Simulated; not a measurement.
**Run report: SiHO, geometry relaxation**

System: SiHO, multiplicity 2.
Method: wB97X-V/def2-SVP, UKS.

Figures and captions count atoms from 1; the log counts them from 0 in places.

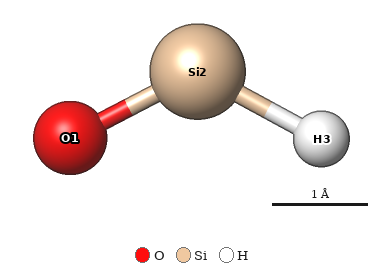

*The starting structure (ball-and-stick view, seen on its broad side; atoms are numbered from 1 in the order of the input).*

Bond lengths as drawn: H–Si 1.49 Å and O–Si 1.52 Å.

Key numbers:

| quantity | value |
| --- | --- |
| outcome | converged |
| total energy | −365.024821 hartree |
| basis functions | 37 |
| largest force | 0.001 eV/Å |
| ⟨S²⟩ | 0.758 |
| SCF solution under orbital rotations | stable |
| dipole moment | 3.12 D |
| hardware | 1 thread of Arm Neoverse V2, 24 GiB of memory available, shared host |
| wall time | 14 s |
| peak memory | 0.15 GiB |

The input:
```yaml
basis:
  gaussian:
    orbitals: def2-SVP
crystal:
  periodic: [false, false, false]
  atoms:
    - symbol: O
      position_ang: [-0.283200, 0.413500, 1.469500]
    - symbol: Si
      position_ang: [-0.006700, 0.009800, 0.034900]
    - symbol: H
      position_ang: [0.439900, -1.346000, -0.376200]
magnetization:
  spin_polarized: true
  initial_magnetization: 1
hamiltonian:
  xc: {name: wB97X-V}
relax: {}
```

Run as:
```bash
dft run input.yaml --threads 1 --pin off --max-ram 3480MiB --events-out events.jsonl --progress --plain --runs-dir runs
```

The program's output:
```
The last accepted step is kept in runs//last_step.txt (removed where the run ends without a failure and the disk answers)
Functional definition: wB97X-V
  name "wB97X-V"
  parameter omega = 0.3/bohr
  parameter cx = 0.167
  parameter cx1 = 0.603
  parameter cx2 = 1.194
  parameter css0 = 0.556
  parameter css1 = -0.257
  parameter cos0 = 1.219
  parameter cos1 = -1.850
  parameter b = 6.0
  parameter c = 0.01
  exchange = spin_sum(e_x_unif_sr(omega)*poly(b97_u_x, 1 - cx, cx1, cx2)) + cx*exact_x_sr(omega) + exact_x_lr(omega)
  correlation = spin_sum(e_c_pw_same_spin*poly(b97_u_same, css0, css1))
      + integral(e_c_pw_opposite_spin*poly(b97_u_opposite, cos0, cos1)) + vv10(b, c)
365 factors; integrals over basis functions are off by at most 2.6e-4 eV
138 factors; integrals over basis functions are off by at most 9.9e-7 eV
mean field evaluation 1: about -9926.2605 eV, gradient 3.9e1 eV
mean field evaluation 2: about -9905.7123 eV, gradient 8.0e1 eV
mean field evaluation 4: about -9932.7834 eV, gradient 7.9e-1 eV
mean field evaluation 8: about -9932.7923 eV, gradient 2.3e-2 eV
mean field evaluation 16: about -9932.7923 eV, gradient 1.3e-4 eV
mean field -9932.79228824 eV, -365.0233839043 hartree, gradient 5.7e-5 eV, S^2 0.755913; 0 other end points of the search recorded, 0 dependent functions left out
the calculation of the forces begins
reference -9932.79228761 eV, -365.0233838814 hartree; 12, 11 occupied and 25, 26 virtual orbitals, 365 factors
relax step   1: F+E_penalty+E_count = -9932.79228824 eV  Δ(F+E_penalty+E_count) = +0.000e0 eV  max|allowed force component| = 1.143e0 eV/Å  Δτ_max = 0.0000 Å  (32 SCF iters, accepted)
these checks for a lower state are left out or cut short: starts, cluster_reference, orbital_swaps, neighbouring_geometries, increment
365 factors; integrals over basis functions are off by at most 2.8e-4 eV
138 factors; integrals over basis functions are off by at most 1.1e-6 eV
mean field -9932.82326227 eV, -365.0245221790 hartree, gradient 3.6e-5 eV, S^2 0.756711; 0 other end points of the search recorded, 0 dependent functions left out
the calculation of the forces begins
reference -9932.82326160 eV, -365.0245221544 hartree; 12, 11 occupied and 25, 26 virtual orbitals, 365 factors
relax step   2: F+E_penalty+E_count = -9932.82326227 eV  Δ(F+E_penalty+E_count) = -3.097e-2 eV  max|allowed force component| = 5.687e-1 eV/Å  Δτ_max = 0.0250 Å  (32 SCF iters, accepted)
these checks for a lower state are left out or cut short: starts, cluster_reference, orbital_swaps, neighbouring_geometries, increment
365 factors; integrals over basis functions are off by at most 2.9e-4 eV
138 factors; integrals over basis functions are off by at most 1.1e-6 eV
mean field -9932.83138502 eV, -365.0248206846 hartree, gradient 7.1e-5 eV, S^2 0.757578; 0 other end points of the search recorded, 0 dependent functions left out
the calculation of the forces begins
reference -9932.83138430 eV, -365.0248206583 hartree; 12, 11 occupied and 25, 26 virtual orbitals, 365 factors
relax step   3: F+E_penalty+E_count = -9932.83138502 eV  Δ(F+E_penalty+E_count) = -8.123e-3 eV  max|allowed force component| = 2.021e-2 eV/Å  Δτ_max = 0.0276 Å  (32 SCF iters, accepted)
these checks for a lower state are left out or cut short: starts, cluster_reference, orbital_swaps, neighbouring_geometries, increment
365 factors; integrals over basis functions are off by at most 2.9e-4 eV
138 factors; integrals over basis functions are off by at most 1.1e-6 eV
mean field evaluation 32: about -9932.8298 eV, gradient 7.2e-2 eV
mean field -9932.83139958 eV, -365.0248212195 hartree, gradient 5.3e-5 eV, S^2 0.757519; 0 other end points of the search recorded, 0 dependent functions left out
the calculation of the forces begins
reference -9932.83139886 eV, -365.0248211932 hartree; 12, 11 occupied and 25, 26 virtual orbitals, 365 factors
relax step   4: F+E_penalty+E_count = -9932.83139958 eV  Δ(F+E_penalty+E_count) = -1.455e-5 eV  max|allowed force component| = 1.651e-2 eV/Å  Δτ_max = 0.0014 Å  (26 SCF iters, accepted)
these checks for a lower state are left out or cut short: starts, cluster_reference, orbital_swaps, neighbouring_geometries, increment
365 factors; integrals over basis functions are off by at most 2.9e-4 eV
138 factors; integrals over basis functions are off by at most 1.1e-6 eV
mean field -9932.83140482 eV, -365.0248214121 hartree, gradient 1.5e-5 eV, S^2 0.757541; 0 other end points of the search recorded, 0 dependent functions left out
the calculation of the forces begins
reference -9932.83140410 eV, -365.0248213858 hartree; 12, 11 occupied and 25, 26 virtual orbitals, 365 factors
relax step   5: F+E_penalty+E_count = -9932.83140482 eV  Δ(F+E_penalty+E_count) = -5.242e-6 eV  max|allowed force component| = 6.449e-4 eV/Å  Δτ_max = 0.0006 Å  (26 SCF iters, accepted)
```

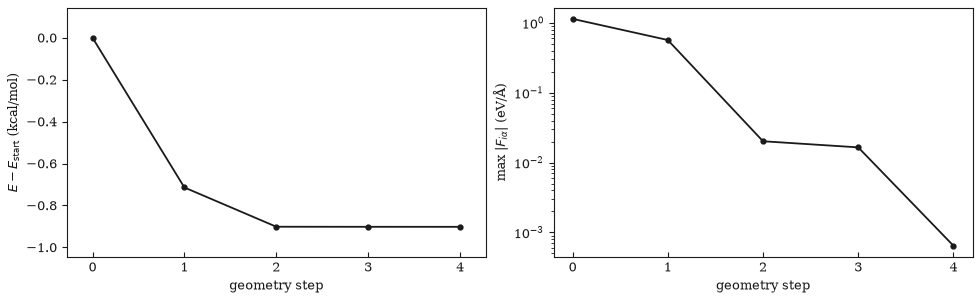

*Progress of the relaxation, step by step (the first geometry is step 0 here and step 1 in the log).*

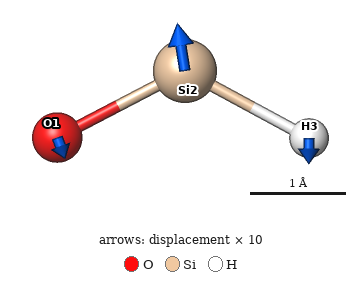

*The starting structure with the displacements as blue arrows, magnified 10 times (ball-and-stick view, seen on its broad side). The two geometries are laid on each other by the best rigid fit.*

The largest move after the best rigid fit is that of Si2, 0.052 Å. By element the largest moves are Si 0.052 Å, H 0.028 Å, O 0.024 Å. Distances before and after: Si2–H3 1.485 → 1.531 Å, O1–Si2 1.516 → 1.537 Å. Among the angles that change: O1–Si2–H3 124.0° → 118.9°. Over 4 geometry steps the energy falls by 0.90 kcal/mol. Largest force component: 1.1 eV/Å at the start, 0.00064 eV/Å at the end. (Atoms are counted from 1 in the order of the input.)

```
365 factors; integrals over basis functions are off by at most 2.9e-4 eV
138 factors; integrals over basis functions are off by at most 1.1e-6 eV
mean field -9932.83140482 eV, -365.0248214121 hartree, gradient 1.5e-5 eV, S^2 0.757541; 1 other end points of the search recorded, 0 dependent functions left out
the calculation of the forces begins
reference -9932.83140410 eV, -365.0248213858 hartree; 12, 11 occupied and 25, 26 virtual orbitals, 365 factors
Total energy: -9932.83140410 eV, -365.0248213858 hartree
Atom 0 at    -0.277849     0.391489     1.480191 Å, force     0.000176    -0.000357    -0.000645 eV/Å
Atom 1 at    -0.015512     0.050688     0.004723 Å, force    -0.000089     0.000161     0.000374 eV/Å
Atom 2 at     0.443361    -1.364877    -0.356714 Å, force    -0.000088     0.000196     0.000271 eV/Å
Dipole moment:     0.123739    -0.193776    -0.606494 e Å
```

Trajectory as extended XYZ (Å, eV, eV/Å), 5 frames, from step=1 to step=5:
```
3
Properties=species:S:1:pos:R:3:forces:R:3 step=1 energy=-9932.79229
O    -0.2832    0.4135    1.4695   -0.1695   0.1502   1.1427
Si   -0.0067    0.0098    0.0349   -0.0446   0.5598  -1.1087
H     0.4399   -1.3460   -0.3762    0.2140  -0.7100  -0.0340
3
Properties=species:S:1:pos:R:3:forces:R:3 step=2 energy=-9932.82326
O    -0.2819    0.4064    1.4770   -0.0724   0.0455   0.5383
Si   -0.0116    0.0309    0.0224    0.0052   0.1923  -0.5687
H     0.4435   -1.3600   -0.3712    0.0671  -0.2378   0.0305
3
Properties=species:S:1:pos:R:3:forces:R:3 step=3 energy=-9932.83138
O    -0.2779    0.3914    1.4805    0.0024  -0.0024  -0.0158
Si   -0.0157    0.0515    0.0045    0.0040  -0.0178   0.0119
H     0.4436   -1.3656   -0.3568   -0.0064   0.0202   0.0038
3
Properties=species:S:1:pos:R:3:forces:R:3 step=4 energy=-9932.83140
O    -0.2779    0.3918    1.4801   -0.0022   0.0017   0.0158
Si   -0.0154    0.0503    0.0051    0.0007   0.0037  -0.0165
H     0.4433   -1.3647   -0.3570    0.0015  -0.0054   0.0007
3
Properties=species:S:1:pos:R:3:forces:R:3 step=5 energy=-9932.83141
O    -0.2778    0.3915    1.4802    0.0002  -0.0004  -0.0006
Si   -0.0155    0.0507    0.0047   -0.0001   0.0002   0.0004
H     0.4434   -1.3649   -0.3567   -0.0001   0.0002   0.0003
```
